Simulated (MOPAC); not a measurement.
## Run report: C2H3Cl2FGe, energy and gradient calculation

The run: energy and gradient calculation of C2H3Cl2FGe. Method and program: PM3, closed shell (MOPAC 23.2.5).

The geometry: force field.

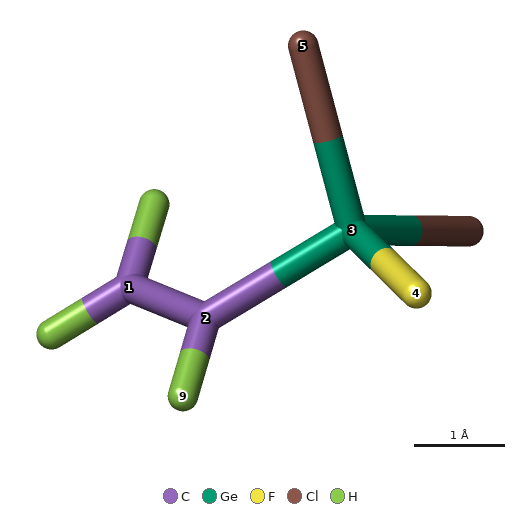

*The structure as given in the input (stick view, seen at a tilt; atoms are numbered from 1 in the order of the input). Sticks mark near contacts.*

Bond lengths as drawn: Cl–Ge 2.17 to 2.18 Å, C–C 1.37 Å, C–Ge 1.95 Å, C–H 1.04 to 1.14 Å and F–Ge 1.67 Å.

The input (job.mop)
```
DISP BONDS GRADIENTS 1SCF PM3 AUX(PRECISION=6) T=10M THREADS=1
C2H3Cl2FGe gradient

C      1.356900 +1    -0.440100 +1     0.803400 +1
C      0.220800 +1    -0.809900 +1     0.134400 +1
Ge    -1.047000 +1     0.462800 +1    -0.625000 +1
F     -2.249500 +1    -0.387700 +1    -1.408300 +1
Cl     0.012400 +1     1.700500 +1    -2.072800 +1
Cl    -1.819600 +1     1.717000 +1     0.969600 +1
H      2.026600 +1    -1.118100 +1     1.212000 +1
H      1.551500 +1     0.680400 +1     0.910800 +1
H      0.036300 +1    -1.851300 +1     0.058900 +1
```

Launched with:
```bash
mopac job.mop
```

The program's output
```
MOPAC v23.2.5
PM3 CALCULATION RESULTS

 *  PM3        - The PM3 Hamiltonian to be used
 *  1SCF       - DO 1 SCF AND THEN STOP
 *  THREADS=1  - MULTI-THREADING NOT USED
 *  AUX        - OUTPUT AUXILIARY INFORMATION
 *  GRADIENTS  - ALL GRADIENTS TO BE PRINTED
 *  DISP       - PRINT DISPERSION AND HYDROGEN BOND ENERGIES
 *  BONDS      - FINAL BOND-ORDER MATRIX TO BE PRINTED
DISP BONDS GRADIENTS 1SCF PM3 AUX(PRECISION=6) T=10M THREADS=1
 C2H3Cl2FGe gradient

   ATOM   CHEMICAL          X               Y               Z
  NUMBER   SYMBOL      (ANGSTROMS)     (ANGSTROMS)     (ANGSTROMS)

     1       C          1.35690000  *  -0.44010000  *   0.80340000  *
     2       C          0.22080000  *  -0.80990000  *   0.13440000  *
     3      Ge         -1.04700000  *   0.46280000  *  -0.62500000  *
     4       F         -2.24950000  *  -0.38770000  *  -1.40830000  *
     5      Cl          0.01240000  *   1.70050000  *  -2.07280000  *
     6      Cl         -1.81960000  *   1.71700000  *   0.96960000  *
     7       H          2.02660000  *  -1.11810000  *   1.21200000  *
     8       H          1.55150000  *   0.68040000  *   0.91080000  *
     9       H          0.03630000  *  -1.85130000  *   0.05890000  *

          CARTESIAN COORDINATES

    NO.       ATOM           X           Y           Z

     1         C          1.3569     -0.4401      0.8034
     2         C          0.2208     -0.8099      0.1344
     3        Ge         -1.0470      0.4628     -0.6250
     4         F         -2.2495     -0.3877     -1.4083
     5        Cl          0.0124      1.7005     -2.0728
     6        Cl         -1.8196      1.7170      0.9696
     7         H          2.0266     -1.1181      1.2120
     8         H          1.5515      0.6804      0.9108
     9         H          0.0363     -1.8513      0.0589

           Empirical Formula: C2 H3 Ge F Cl2  =     9 atoms

      MOLECULAR POINT GROUP   :   Cs

      RHF CALCULATION, NO. OF DOUBLY OCCUPIED LEVELS = 18

 -------------------------------------------------------------------------------
 DISP BONDS GRADIENTS 1SCF PM3 AUX(PRECISION=6) T=10M THREADS=1
 C2H3Cl2FGe gradient

     1SCF WAS SPECIFIED, SO BFGS WAS NOT USED
     SCF FIELD WAS ACHIEVED

                              PM3 CALCULATION

          FINAL HEAT OF FORMATION =       -109.02071 KCAL/MOL =    -456.14264 KJ/MOL

          TOTAL ENERGY            =     -33371.92391 KCAL/MOL = ELECTRONIC ENERGY + CORE-CORE REPULSION
          ENERGY OF ATOMS         =      33262.90320 KCAL/MOL
                              SUM =       -109.02071 KCAL/MOL
          DISPERSION ENERGY       =          0.00000 KCAL/MOL
                              SUM =       -109.02071 KCAL/MOL = FINAL HEAT OF FORMATION

          TOTAL ENERGY            =      -1447.14359 EV
          ELECTRONIC ENERGY       =      -3910.50773 EV
          CORE-CORE REPULSION     =       2463.36414 EV
          COSMO AREA              =        151.83 SQUARE ANGSTROMS
          COSMO VOLUME            =        149.52 CUBIC ANGSTROMS

          GRADIENT NORM           =        173.72981          =       57.90994 PER ATOM
          IONIZATION POTENTIAL    =         10.745575 EV
          HOMO LUMO ENERGIES (EV) =        -10.746 -1.413
          NO. OF FILLED LEVELS    =         18
          MOLECULAR WEIGHT        =        189.5401         POINT GROUP:  Cs

          MOLECULAR DIMENSIONS (Angstroms)

            Atom       Atom       Distance
            H     7    F     4     5.06799
            H     9   Cl     5     3.80649
           Cl     6   Cl     5     3.13621

          SCF CALCULATIONS        =          1

          WALL-CLOCK TIME         =      0.012 SECONDS
          COMPUTATION TIME        =      0.014 SECONDS

          LARGEST ATOMIC GRADIENTS

          Atom     Label                     Cartesian Gradients           Cartesian Coordinates       |Gradient|
                                           X          Y          Z        X          Y          Z

             1       C                  94.376    -55.649     56.301    1.35690   -0.44010    0.80340    123.181
             2       C                 -63.743    -39.373    -39.481    0.22080   -0.80990    0.13440     84.689
             3      Ge                 -47.414      0.368    -26.468   -1.04700    0.46280   -0.62500     54.303
             7       H                 -28.059     23.593    -16.925    2.02660   -1.11810    1.21200     40.378
             8       H                  -1.320     37.554     -0.454    1.55150    0.68040    0.91080     37.580
             4       F                  27.463     13.142     15.921   -2.24950   -0.38770   -1.40830     34.357
             9       H                  13.666     19.493      8.638    0.03630   -1.85130    0.05890     25.325
             6      Cl                   1.976      0.738      3.009   -1.81960    1.71700    0.96960      3.674
             5      Cl                   3.056      0.134     -0.541    0.01240    1.70050   -2.07280      3.106

       FINAL  POINT  AND  DERIVATIVES

   PARAMETER     ATOM    TYPE            VALUE        GRADIENT
      1          1  C    CARTESIAN X     1.356900     94.376123  KCAL/ANGSTROM
      2          1  C    CARTESIAN Y    -0.440100    -55.649216  KCAL/ANGSTROM
      3          1  C    CARTESIAN Z     0.803400     56.300961  KCAL/ANGSTROM
      4          2  C    CARTESIAN X     0.220800    -63.743218  KCAL/ANGSTROM
      5          2  C    CARTESIAN Y    -0.809900    -39.373348  KCAL/ANGSTROM
      6          2  C    CARTESIAN Z     0.134400    -39.480683  KCAL/ANGSTROM
      7          3 Ge    CARTESIAN X    -1.047000    -47.414104  KCAL/ANGSTROM
      8          3 Ge    CARTESIAN Y     0.462800      0.367862  KCAL/ANGSTROM
      9          3 Ge    CARTESIAN Z    -0.625000    -26.468206  KCAL/ANGSTROM
     10          4  F    CARTESIAN X    -2.249500     27.462641  KCAL/ANGSTROM
     11          4  F    CARTESIAN Y    -0.387700     13.142169  KCAL/ANGSTROM
     12          4  F    CARTESIAN Z    -1.408300     15.920930  KCAL/ANGSTROM
     13          5 Cl    CARTESIAN X     0.012400      3.055984  KCAL/ANGSTROM
     14          5 Cl    CARTESIAN Y     1.700500      0.133866  KCAL/ANGSTROM
     15          5 Cl    CARTESIAN Z    -2.072800     -0.540653  KCAL/ANGSTROM
     16          6 Cl    CARTESIAN X    -1.819600      1.975673  KCAL/ANGSTROM
     17          6 Cl    CARTESIAN Y     1.717000      0.737971  KCAL/ANGSTROM
     18          6 Cl    CARTESIAN Z     0.969600      3.008837  KCAL/ANGSTROM
     19          7  H    CARTESIAN X     2.026600    -28.058969  KCAL/ANGSTROM
     20          7  H    CARTESIAN Y    -1.118100     23.593339  KCAL/ANGSTROM
     21          7  H    CARTESIAN Z     1.212000    -16.925319  KCAL/ANGSTROM
     22          8  H    CARTESIAN X     1.551500     -1.319772  KCAL/ANGSTROM
     23          8  H    CARTESIAN Y     0.680400     37.554449  KCAL/ANGSTROM
     24          8  H    CARTESIAN Z     0.910800     -0.453764  KCAL/ANGSTROM
     25          9  H    CARTESIAN X     0.036300     13.665643  KCAL/ANGSTROM
     26          9  H    CARTESIAN Y    -1.851300     19.492907  KCAL/ANGSTROM
     27          9  H    CARTESIAN Z     0.058900      8.637896  KCAL/ANGSTROM

   ATOM   CHEMICAL          X               Y               Z
  NUMBER   SYMBOL      (ANGSTROMS)     (ANGSTROMS)     (ANGSTROMS)

     1       C          1.35690000  *  -0.44010000  *   0.80340000  *
     2       C          0.22080000  *  -0.80990000  *   0.13440000  *
     3      Ge         -1.04700000  *   0.46280000  *  -0.62500000  *
     4       F         -2.24950000  *  -0.38770000  *  -1.40830000  *
     5      Cl          0.01240000  *   1.70050000  *  -2.07280000  *
     6      Cl         -1.81960000  *   1.71700000  *   0.96960000  *
     7       H          2.02660000  *  -1.11810000  *   1.21200000  *
     8       H          1.55150000  *   0.68040000  *   0.91080000  *
     9       H          0.03630000  *  -1.85130000  *   0.05890000  *

                             CARTESIAN COORDINATES

   1    C        1.356900000    -0.440100000     0.803400000
   2    C        0.220800000    -0.809900000     0.134400000
   3   Ge       -1.047000000     0.462800000    -0.625000000
   4    F       -2.249500000    -0.387700000    -1.408300000
   5   Cl        0.012400000     1.700500000    -2.072800000
   6   Cl       -1.819600000     1.717000000     0.969600000
   7    H        2.026600000    -1.118100000     1.212000000
   8    H        1.551500000     0.680400000     0.910800000
   9    H        0.036300000    -1.851300000     0.058900000

           Empirical Formula: C2 H3 Ge F Cl2  =     9 atoms

      MOLECULAR POINT GROUP   :   Cs

                  EIGENVALUES
 -54.88794 -54.81711 -32.59373 -22.06296 -20.68932 -17.35459 -16.89033 -16.87876
 -16.43885 -14.70092 -13.53078 -12.71807 -12.17054 -11.19158 -11.11717 -10.98583
 -10.76862 -10.74557  -1.41251  -1.29019  -0.38552   0.54864   0.66915   3.19087
   3.84323   4.56879   5.10452

              NET ATOMIC CHARGES AND DIPOLE CONTRIBUTIONS

  ATOM NO.   TYPE          CHARGE      No. of ELECS.   s-Pop       p-Pop
    1          C          -0.073271        4.0733     1.19360     2.87967
    2          C          -0.304943        4.3049     1.25576     3.04918
    3         Ge           0.760385        3.2396     0.85586     2.38376
    4          F          -0.253862        7.2539     1.61927     5.63459
    5         Cl          -0.200613        7.2006     1.97955     5.22107
    6         Cl          -0.197344        7.1973     1.97918     5.21816
    7          H           0.086004        0.9140     0.91400
    8          H           0.079670        0.9203     0.92033
    9          H           0.103973        0.8960     0.89603
 DIPOLE           X         Y         Z       TOTAL
 POINT-CHG.     1.280    -0.888     0.912     1.805
 HYBRID         0.023    -0.610     0.047     0.612
 SUM            1.303    -1.498     0.959     2.205

          ATOMIC ORBITAL ELECTRON POPULATIONS

     Atom    s        px        py        pz
    1  C   1.19360   0.94778   0.99902   0.93287
    2  C   1.25576   1.00561   1.00959   1.03398
    3 Ge   0.85586   0.78613   0.81465   0.78297
    4  F   1.61927   1.84033   1.89141   1.90285
    5 Cl   1.97955   1.79999   1.75513   1.66595
    6 Cl   1.97918   1.89080   1.74262   1.58475
    7  H   0.91400
    8  H   0.92033
    9  H   0.89603

          BONDING CONTRIBUTION OF EACH M.O.

  0.1189  0.1197  1.7532  1.6846  1.6872  0.6497  0.4098  0.5152  1.6754  1.8012
  1.5433  1.4161  1.4080  0.1626  0.0943  0.3339  0.7275  1.7483 -1.9818 -2.0843
 -2.0150 -1.9648 -1.9414 -2.0553 -1.9536 -1.9383 -1.9147

            (VALENCIES)   BOND ORDERS

     1  C     (3.950)     2  C 1.965     7  H 0.970     8  H 0.969     3 Ge 0.018     6 Cl 0.012     5 Cl 0.011

     2  C     (3.919)     1  C 1.965     9  H 0.958     3 Ge 0.933     4  F 0.023     6 Cl 0.016     5 Cl 0.016

     3 Ge     (3.827)     4  F 0.959     6 Cl 0.946     5 Cl 0.941     2  C 0.933     1  C 0.018     9  H 0.015
                          7  H 0.010

     4  F     (1.067)     3 Ge 0.959     5 Cl 0.040     6 Cl 0.040     2  C 0.023

     5 Cl     (1.053)     3 Ge 0.941     6 Cl 0.042     4  F 0.040     2  C 0.016     1  C 0.011

     6 Cl     (1.057)     3 Ge 0.946     5 Cl 0.042     4  F 0.040     2  C 0.016     1  C 0.012

     7  H     (0.993)     1  C 0.970     3 Ge 0.010

     8  H     (0.994)     1  C 0.969

     9  H     (0.989)     2  C 0.958     3 Ge 0.015

 *                    *
 * JOB ENDED NORMALLY *
 *                    *

 TOTAL JOB TIME:             0.02 SECONDS

 == MOPAC DONE ==
```

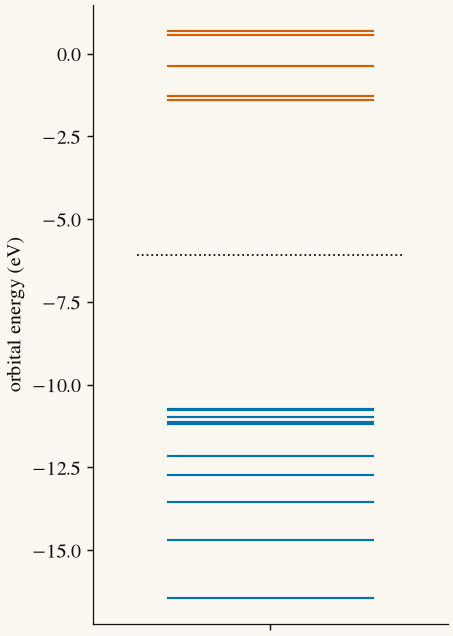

*Orbital energies near the frontier; the dotted line parts filled from empty levels, and levels within 0.02 eV of each other stand side by side.*

Highest filled −10.75 eV, lowest empty −1.41 eV, 9.34 eV apart.

Key numbers

| quantity | value |
| --- | --- |
| outcome | converged |
| total energy | −53.181546 hartree |
| dispersion energy | 0.000000 hartree |
| heat of formation | −109.02 kcal/mol |
| basis functions | 27 |
| largest force | 5.342 eV/Å |
| HOMO | −10.75 eV |
| LUMO | −1.41 eV |
| dipole moment | 2.20 D |
| hardware | 1 thread of Arm Neoverse N1, 98 GiB of memory available, shared host |
| peak memory | 0.072 GiB |

Remarks

MOPAC's energies along a path are heats of formation.
